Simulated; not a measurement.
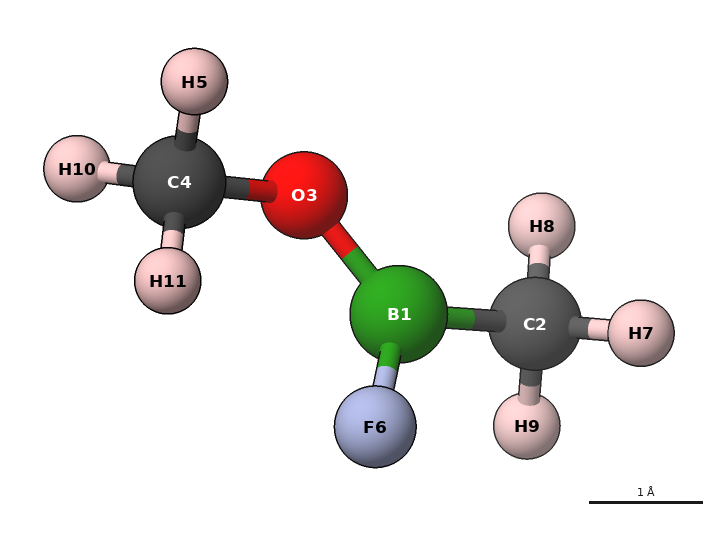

Numbered structure. The computed structure is the end point of a PBE0-D4/def2-TZVP optimisation.

Estimate the angles C2–B1–O3, C2–B1–F6, O3–B1–F6, B1–C2–H7, B1–C2–H8, B1–C2–H9, B1–O3–C4, O3–C4–H5, O3–C4–H10, O3–C4–H11.

| angle | degrees |
| --- | --- |
| C2–B1–O3 | 121.4 |
| C2–B1–F6 | 119.4 |
| O3–B1–F6 | 119.2 |
| B1–C2–H7 | 110.3 |
| B1–C2–H8 | 112.5 |
| B1–C2–H9 | 110.3 |
| B1–O3–C4 | 123.1 |
| O3–C4–H5 | 108.8 |
| O3–C4–H10 | 108.6 |
| O3–C4–H11 | 112.0 |

Time and hardware: a run of the PBE0-D4/def2-TZVP calculation behind this took 58 s of wall time on 4 threads of Arm Neoverse V1. Shared host; development build.
